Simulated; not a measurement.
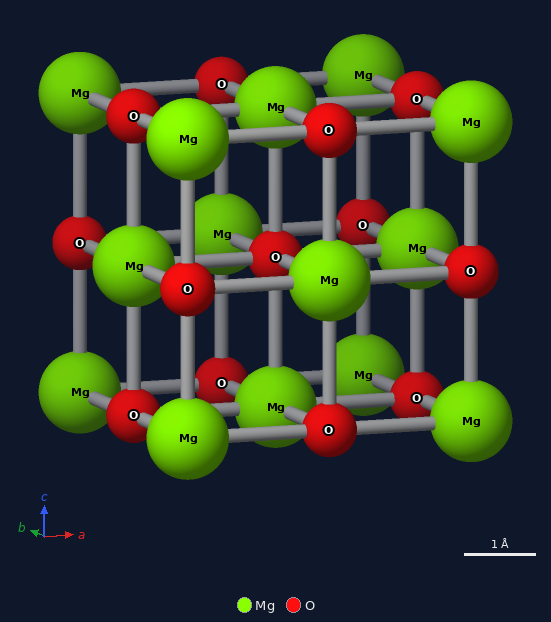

**Figure 1.** The starting structure (ball-and-stick view of the cell 4 times as large as that of the calculation, set on its symmetry axes, seen slightly off an axis).

**Geometry relaxation, with input and output: MgO (part 1 of 2)**

The run: geometry relaxation of MgO (2 atoms in the cell). Method and program: DFT, PBE, PAW with the program's default frozen-core files, scalar-relativistic, no spin polarisation.

The structure was built on a prototype by a generator; it need not be a known phase. It belongs to a series of runs on one base structure; here: bulk cell relaxed.

Log:
```
Engine: dft, aarch64-unknown-linux-gnu
Pseudopotentials: kind: paw
Pseudopotential: Mg, paw, valence charge 10, recommended cutoff 420 eV (normal), Mg.paw
Pseudopotential: O, paw, valence charge 6, recommended cutoff 420 eV (normal), O.paw
Functional definition: PBE
  parameter kappa = 0.804
  parameter beta = 0.06672455060314922
  exchange = pbe_x(kappa = kappa, mu = beta*pi^2/3)
  correlation = pbe_c(beta = beta)
Crystal: 2 atoms, lattice volume = 20.000 Å³
Basis set: ecut = 420 eV, 387 PW (Γ), exchange–correlation on 48×48×48 points (8 copies of the dense FFT grid, shifted against one another)
Bands: 12, of which v1, the nominal top of the filled ones, is band 8 counted from 1 (7 counted from 0)
Symmetry: 48 space group operations
Space group: Fm-3m (ITA 225), of the structure as read, at distance tolerance 2.7e-5 Å
k-points: 84 of 2197
Non-local potential: Mg, projectors of the file, l = 0: 3, l = 1: 2, l = 2: 1
Non-local potential: O, projectors of the file, l = 0: 2, l = 1: 2, l = 2: 1
PAW form: soft (Blöchl's): semilocal exchange-correlation on the pseudo side does not see the compensation charge
PAW one-centre angular grid: Mg, 110 points (default); XC on 64 Gauss nodes
PAW one-centre angular grid: O, 110 points (default); XC on 64 Gauss nodes
Initial density: superposition of atomic densities (neutral atoms: chi_scale 0, normalization atom), corrected by the library's trained network
Initial wavefunctions: pseudopotential atomic-orbital guess
Functional: x = pbe(κ = 0.804, μ = 0.2195149727645171), c = pbe(β = 0.06672455060314922)
SCF iter   1: F=—  HF=-2494.125573 eV  |F-HF|=—  |Δ(HF+E_count)|=         —  Δρ=9.48e-4  dr2=1.23e-4  ethr=1.77e-3  ⟨swp⟩=6.0  Hψ=5996  notcnv=0
preconditioner: auto → none  [insulator: Δε(μ)=4.113 eV  Ē_g=17.770 eV  σ=0.020 eV  W_gap=1.00  n_scr=8 (ndim 8)  ℏωp=23.5 eV  f_vac=0.000  D(μ)=0.00/eV (n_scr^D=0)  ε∞_Penn≈2.7]
SCF iter   2: F=—  HF=-2494.125954 eV  |F-HF|=—  |Δ(HF+E_count)|=   3.81e-4  Δρ=4.02e-4  dr2=1.31e-5  ethr=7.69e-7  ⟨swp⟩=3.0  Hψ=2649  notcnv=0
SCF iter   3: F=—  HF=-2494.125960 eV  |F-HF|=—  |Δ(HF+E_count)|=   5.89e-6  Δρ=2.03e-4  dr2=2.30e-6  ethr=8.20e-8  ⟨swp⟩=2.1  Hψ=1252  notcnv=0
SCF iter   4: F=—  HF=-2494.125977 eV  |F-HF|=—  |Δ(HF+E_count)|=   1.78e-5  Δρ=4.69e-5  dr2=3.07e-7  ethr=1.44e-8  ⟨swp⟩=2.0  Hψ=1344  notcnv=0
iter 5 did not close the SCF: its close was put off for the readings that it lacked (scf_convergence_deferred on its scf_iter line)
SCF iter   5: F=-2494.125977 eV  HF=-2494.125977 eV  |F-HF|=5.33e-8  |Δ(HF+E_count)|=   1.64e-8  Δρ=2.03e-5  dr2=6.34e-8  ethr=1.92e-9  ⟨swp⟩=1.4  Hψ=1079  notcnv=0
SCF iter   6: F=-2494.125977 eV  HF=-2494.125977 eV  |F-HF|=1.50e-8  |Δ(HF+E_count)|=   1.23e-8  Δρ=1.03e-5  dr2=1.73e-8  ethr=3.96e-10  ⟨swp⟩=2.9  Hψ=3221  notcnv=0
SCF 1 converged in 6 iterations: F = -2494.125977 eV  dr2 = 1.73e-8
  greatest PAW one-centre occupation: 1.000 electrons in one spin orbital (limit 2), on the Mg atom at site 0 (counted from 0), in its partial waves of l = 0
relax step   1: F+E_penalty+E_count = -2494.12597740 eV  Δ(F+E_penalty+E_count) = +0.000e0 eV  max|allowed force component| = 7.149e-30 eV/Å  Δτ_max = 0.0000 Å  P = -5.313 GPa  Ω = 20.000 Å³  (6 SCF iters, dr2 threshold 1.00e-7 eV, accepted)
Crystal: 2 atoms, lattice volume = 19.649 Å³
Initial density: handed on by an earlier stage of this run
Initial wavefunctions: those handed on with the density
iter 1 solved again at ethr=2.57e-6 eV; its pass at ethr=3.10e-3 eV (dr2=4.11e-4 eV) is discarded
SCF iter   1: F=—  HF=-2494.136397 eV  |F-HF|=—  |Δ(HF+E_count)|=         —  Δρ=1.62e-3  dr2=4.02e-4  ethr=2.57e-6  ⟨swp⟩=2.2  Hψ=7219  notcnv=0
preconditioner: auto → none  [insulator: Δε(μ)=4.273 eV  Ē_g=17.969 eV  σ=0.020 eV  W_gap=1.00  n_scr=8 (ndim 8)  ℏωp=23.7 eV  f_vac=0.000  D(μ)=0.00/eV (n_scr^D=0)  ε∞_Penn≈2.7]
SCF iter   2: F=—  HF=-2494.136293 eV  |F-HF|=—  |Δ(HF+E_count)|=   1.04e-4  Δρ=5.82e-4  dr2=5.67e-5  ethr=2.51e-6  ⟨swp⟩=2.5  Hψ=1332  notcnv=0
SCF iter   3: F=—  HF=-2494.136275 eV  |F-HF|=—  |Δ(HF+E_count)|=   1.83e-5  Δρ=1.08e-4  dr2=1.72e-6  ethr=3.54e-7  ⟨swp⟩=2.0  Hψ=1314  notcnv=0
iter 4 did not close the SCF: its close was put off for the readings that it lacked (scf_convergence_deferred on its scf_iter line)
SCF iter   4: F=-2494.136276 eV  HF=-2494.136276 eV  |F-HF|=6.75e-9  |Δ(HF+E_count)|=   6.36e-7  Δρ=9.46e-6  dr2=1.83e-8  ethr=1.07e-8  ⟨swp⟩=2.0  Hψ=1325  notcnv=0
iter 5 did not close the SCF: its close was put off for the readings that it lacked (scf_convergence_deferred on its scf_iter line)
SCF iter   5: F=-2494.136276 eV  HF=-2494.136276 eV  |F-HF|=8.51e-10  |Δ(HF+E_count)|=   1.74e-9  Δρ=2.96e-6  dr2=8.81e-10  ethr=1.14e-10  ⟨swp⟩=2.4  Hψ=1416  notcnv=0
SCF iter   6: F=-2494.136276 eV  HF=-2494.136276 eV  |F-HF|=3.64e-12  |Δ(HF+E_count)|=  3.53e-10  Δρ=1.69e-7  dr2=1.47e-12  ethr=5.50e-12  ⟨swp⟩=1.0  Hψ=3012  notcnv=0
SCF 2 converged in 6 iterations: F = -2494.136276 eV  dr2 = 1.47e-12
relax step   2: F+E_penalty+E_count = -2494.13627578 eV  Δ(F+E_penalty+E_count) = -1.030e-2 eV  max|allowed force component| = 3.238e-30 eV/Å  Δτ_max = 0.0000 Å  P = -2.864 GPa  Ω = 19.649 Å³  energy of the carried Pulay correction = +1.313e-3 eV  (6 SCF iters, dr2 threshold 2.00e-7 eV, accepted)
Crystal: 2 atoms, lattice volume = 19.255 Å³
Basis set: ecut = 420 eV, 339 PW (Γ), exchange–correlation on 48×48×48 points (8 copies of the dense FFT grid, shifted against one another)
iter 1 solved again at ethr=3.33e-6 eV; its pass at ethr=3.10e-3 eV (dr2=5.33e-4 eV) is discarded
SCF iter   1: F=—  HF=-2494.141349 eV  |F-HF|=—  |Δ(HF+E_count)|=         —  Δρ=1.93e-3  dr2=5.61e-4  ethr=3.33e-6  ⟨swp⟩=1.2  Hψ=7328  notcnv=0
preconditioner: auto → none  [insulator: Δε(μ)=4.462 eV  Ē_g=18.199 eV  σ=0.020 eV  W_gap=1.00  n_scr=8 (ndim 8)  ℏωp=23.9 eV  f_vac=0.000  D(μ)=0.00/eV (n_scr^D=0)  ε∞_Penn≈2.7]
SCF iter   2: F=—  HF=-2494.141202 eV  |F-HF|=—  |Δ(HF+E_count)|=   1.47e-4  Δρ=6.84e-4  dr2=7.71e-5  ethr=3.33e-6  ⟨swp⟩=2.5  Hψ=1307  notcnv=0
SCF iter   3: F=—  HF=-2494.141183 eV  |F-HF|=—  |Δ(HF+E_count)|=   1.84e-5  Δρ=1.29e-4  dr2=2.27e-6  ethr=4.82e-7  ⟨swp⟩=2.0  Hψ=1330  notcnv=0
iter 4 did not close the SCF: its close was put off for the readings that it lacked (scf_convergence_deferred on its scf_iter line)
SCF iter   4: F=-2494.141184 eV  HF=-2494.141184 eV  |F-HF|=5.70e-9  |Δ(HF+E_count)|=   8.46e-7  Δρ=1.01e-5  dr2=1.80e-8  ethr=1.42e-8  ⟨swp⟩=2.0  Hψ=1341  notcnv=0
iter 5 did not close the SCF: its close was put off for the readings that it lacked (scf_convergence_deferred on its scf_iter line)
SCF iter   5: F=-2494.141184 eV  HF=-2494.141184 eV  |F-HF|=7.79e-10  |Δ(HF+E_count)|=  9.45e-10  Δρ=2.78e-6  dr2=7.89e-10  ethr=1.13e-10  ⟨swp⟩=2.1  Hψ=1310  notcnv=0
SCF iter   6: F=-2494.141184 eV  HF=-2494.141184 eV  |F-HF|=5.00e-12  |Δ(HF+E_count)|=  3.19e-10  Δρ=1.88e-7  dr2=1.61e-12  ethr=4.93e-12  ⟨swp⟩=1.0  Hψ=3020  notcnv=0
SCF 3 converged in 6 iterations: F = -2494.141184 eV  dr2 = 1.61e-12
relax step   3: F+E_penalty+E_count = -2494.14118434 eV  Δ(F+E_penalty+E_count) = -4.909e-3 eV  max|allowed force component| = 5.982e-30 eV/Å  Δτ_max = 0.0000 Å  P = +0.150 GPa  Ω = 19.255 Å³  energy of the carried Pulay correction = +2.819e-3 eV  (6 SCF iters, dr2 threshold 2.00e-7 eV, accepted)
Crystal: 2 atoms, lattice volume = 19.274 Å³
iter 1 solved again at ethr=9.40e-9 eV; its pass at ethr=3.10e-3 eV (dr2=1.50e-6 eV) is discarded
SCF iter   1: F=—  HF=-2494.141132 eV  |F-HF|=—  |Δ(HF+E_count)|=         —  Δρ=9.64e-5  dr2=1.42e-6  ethr=9.40e-9  ⟨swp⟩=2.6  Hψ=7094  notcnv=0
preconditioner: auto → none  [insulator: Δε(μ)=4.447 eV  Ē_g=18.182 eV  σ=0.020 eV  W_gap=1.00  n_scr=8 (ndim 8)  ℏωp=23.9 eV  f_vac=0.000  D(μ)=0.00/eV (n_scr^D=0)  ε∞_Penn≈2.7]
SCF iter   2: F=—  HF=-2494.141119 eV  |F-HF|=—  |Δ(HF+E_count)|=   1.33e-5  Δρ=3.53e-5  dr2=2.07e-7  ethr=8.85e-9  ⟨swp⟩=2.6  Hψ=1417  notcnv=0
iter 3 did not close the SCF: its close was put off for the readings that it lacked (scf_convergence_deferred on its scf_iter line)
SCF iter   3: F=-2494.141119 eV  HF=-2494.141119 eV  |F-HF|=1.26e-9  |Δ(HF+E_count)|=   2.13e-8  Δρ=6.19e-6  dr2=5.10e-9  ethr=1.29e-9  ⟨swp⟩=2.0  Hψ=1320  notcnv=0
iter 4 did not close the SCF: its close was put off for the readings that it lacked (scf_convergence_deferred on its scf_iter line)
SCF iter   4: F=-2494.141119 eV  HF=-2494.141119 eV  |F-HF|=7.50e-11  |Δ(HF+E_count)|=   2.05e-9  Δρ=8.16e-7  dr2=1.51e-10  ethr=3.19e-11  ⟨swp⟩=2.0  Hψ=1281  notcnv=0
iter 5 did not close the SCF: its close was put off for the readings that it lacked (scf_convergence_deferred on its scf_iter line)
SCF iter   5: F=-2494.141119 eV  HF=-2494.141119 eV  |F-HF|=1.36e-12  |Δ(HF+E_count)|=  1.05e-11  Δρ=2.00e-7  dr2=3.27e-12  ethr=1.00e-12  ⟨swp⟩=2.2  Hψ=1392  notcnv=0
SCF iter   6: F=-2494.141119 eV  HF=-2494.141119 eV  |F-HF|=0.00e0  |Δ(HF+E_count)|=  9.09e-13  Δρ=2.15e-8  dr2=2.93e-14  ethr=1.00e-12  ⟨swp⟩=1.0  Hψ=2352  notcnv=0
SCF 4 converged in 6 iterations: F = -2494.141119 eV  dr2 = 2.93e-14
relax step   4: F+E_penalty+E_count = -2494.14111874 eV  Δ(F+E_penalty+E_count) = +6.560e-5 eV  max|allowed force component| = 3.813e-29 eV/Å  Δτ_max = 0.0000 Å  P = -0.004 GPa  Ω = 19.274 Å³  energy of the carried Pulay correction = +2.745e-3 eV  (6 SCF iters, dr2 threshold 5.66e-8 eV, accepted)
Initial wavefunctions: pseudopotential atomic-orbital guess (no wavefunctions were taken with the density)
iter 1 solved again at ethr=1.27e-7 eV; its pass at ethr=3.10e-3 eV (dr2=2.04e-5 eV) is discarded
SCF iter   1: F=—  HF=-2494.138936 eV  |F-HF|=—  |Δ(HF+E_count)|=         —  Δρ=2.84e-4  dr2=2.23e-6  ethr=1.27e-7  ⟨swp⟩=3.0  Hψ=8688  notcnv=0
preconditioner: auto → none  [insulator: Δε(μ)=4.445 eV  Ē_g=18.182 eV  σ=0.020 eV  W_gap=1.00  n_scr=8 (ndim 8)  ℏωp=23.9 eV  f_vac=0.000  D(μ)=0.00/eV (n_scr^D=0)  ε∞_Penn≈2.7]
SCF iter   2: F=—  HF=-2494.138929 eV  |F-HF|=—  |Δ(HF+E_count)|=   7.43e-6  Δρ=1.30e-4  dr2=3.80e-7  ethr=1.39e-8  ⟨swp⟩=2.0  Hψ=1335  notcnv=0
SCF iter   3: F=—  HF=-2494.138929 eV  |F-HF|=—  |Δ(HF+E_count)|=   2.71e-7  Δρ=1.77e-5  dr2=7.81e-9  ethr=2.38e-9  ⟨swp⟩=2.0  Hψ=1344  notcnv=0
SCF iter   4: F=—  HF=-2494.138929 eV  |F-HF|=—  |Δ(HF+E_count)|=   2.87e-8  Δρ=9.52e-7  dr2=6.05e-11  ethr=4.88e-11  ⟨swp⟩=2.0  Hψ=1344  notcnv=0
iter 5 did not close the SCF: its close was put off for the readings that it lacked (scf_convergence_deferred on its scf_iter line)
SCF iter   5: F=-2494.138929 eV  HF=-2494.138929 eV  |F-HF|=6.37e-12  |Δ(HF+E_count)|=  1.03e-10  Δρ=2.29e-7  dr2=2.89e-12  ethr=1.00e-12  ⟨swp⟩=2.0  Hψ=1680  notcnv=0
SCF iter   6: F=-2494.138929 eV  HF=-2494.138929 eV  |F-HF|=0.00e0  |Δ(HF+E_count)|=  7.73e-12  Δρ=9.59e-9  dr2=9.31e-15  ethr=1.00e-12  ⟨swp⟩=3.7  Hψ=3777  notcnv=0
SCF 5 converged in 6 iterations: F = -2494.138929 eV  dr2 = 9.31e-15
relax step   5: F+E_penalty+E_count = -2494.13892855 eV  Δ(F+E_penalty+E_count) = +2.190e-3 eV  max|allowed force component| = 3.300e-29 eV/Å  Δτ_max = 0.0000 Å  P = -0.238 GPa  Ω = 19.274 Å³  stress off target by 2.38e-1 GPa  SCF on the basis re-selected at this cell (its energy is not comparable with the rows above)  (6 SCF iters)
basis re-selected at this cell: Δ(F+E_penalty+E_count) = +2.190e-3 eV, ΔP = -0.234 GPa vs the last step (what re-selecting the basis moved, of the pressure what is left beyond the Pulay correction that the steps carried, after the strain that the cell walked since its last selection, with what the two solves' SCF thresholds leave and, on support functions, any second-order correction that the steps lacked; it is no measure of the basis error at this ecutwfc). This SCF's stress stands 2.38e-1 GPa from its target on what of the cell is left free (relax.cell.stress_tol is 5.00e-2 GPa) and its largest allowed force component is 3.30e-29 eV/Å (relax.f_tol is 5.00e-3 eV/Å): not within both, so this SCF does not close the relaxation
Crystal: 2 atoms, lattice volume = 19.244 Å³
iter 1 solved again at ethr=2.33e-8 eV; its pass at ethr=3.10e-3 eV (dr2=3.73e-6 eV) is discarded
```

The run behind this (2 atoms in its input) took 9.3 s of wall time on one thread of Arm Neoverse V1, with a peak memory of 0.28 GiB. The command was `dft run input.yaml --threads 1 --pin off --max-ram 3584MiB --backend cpu --events-out ev --progress --plain --runs-dir out`. The host was shared, so the time is rough. The program was a development build.
